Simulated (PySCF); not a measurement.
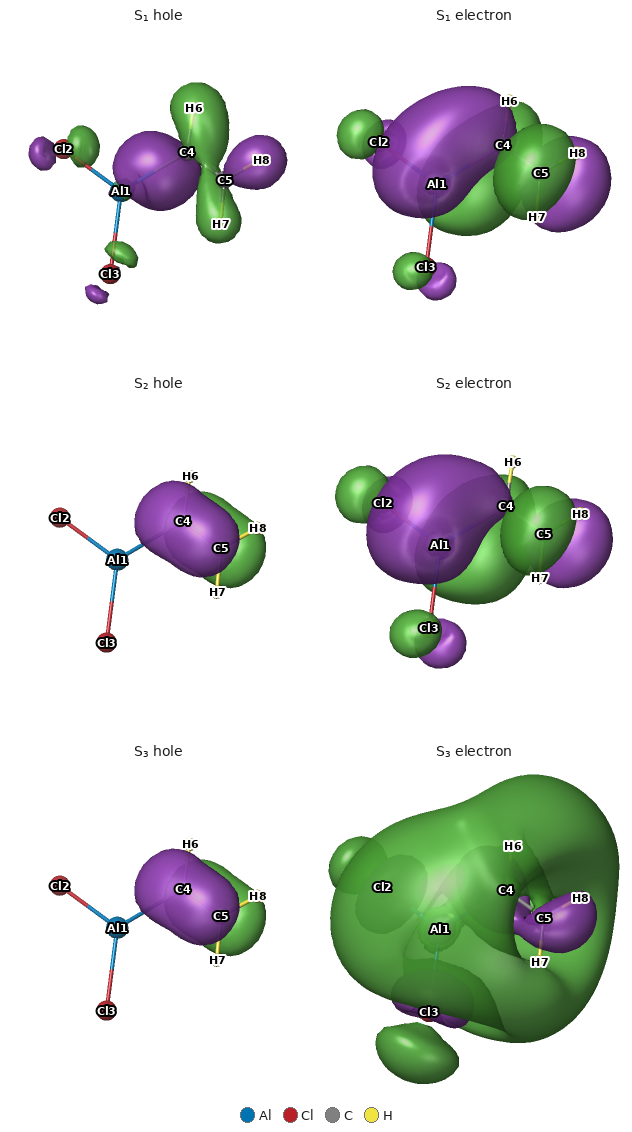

*AlCl2(vinyl) (C₂H₃AlCl₂). Leading natural transition orbitals (TDA singlet states).*

Level of theory: ωB97X/aug-cc-pVDZ (PySCF), at a geometry from GFN2-xTB. No frequency check shows the geometry to be a minimum. GFN2-xTB bond lengths at metals and heavier atoms can be off by up to 0.1 Å and shapes distorted, which carries into these values.

> Describe these excited states.

By state:
- S₁: 5.97 eV (208 nm), f = 0.005; the leading pair carries 98 %; hole on C4 (37 %), Al1 (17 %) and C5 (12 %), electron on Al1 (32 %), C5 (28 %) and C4 (21 %); their centroids lie 0.2 Å apart.
- S₂: 6.86 eV (181 nm), f = 0.361 (bright); the leading pair carries 96 %; hole on C4 (40 %), C5 (39 %) and Al1 (6 %), electron on Al1 (45 %), C5 (18 %) and C4 (14 %); their centroids lie 1.2 Å apart.
- S₃: 7.27 eV (170 nm), f = 0.041, partly diffuse acceptor orbital; the leading pair carries 99 %; hole on C4 (41 %), C5 (39 %) and Al1 (6 %), electron on Al1 (46 %), C4 (15 %) and Cl3 (12 %) (atom shares of so diffuse an orbital are rough); their centroids lie 1.3 Å apart.

Run time: the PySCF run behind this (8 atoms in its input) needed 6.7 min of wall time on one thread of Intel Xeon Platinum 8259CL (Skylake/Cascade Lake). The host was shared with other jobs.
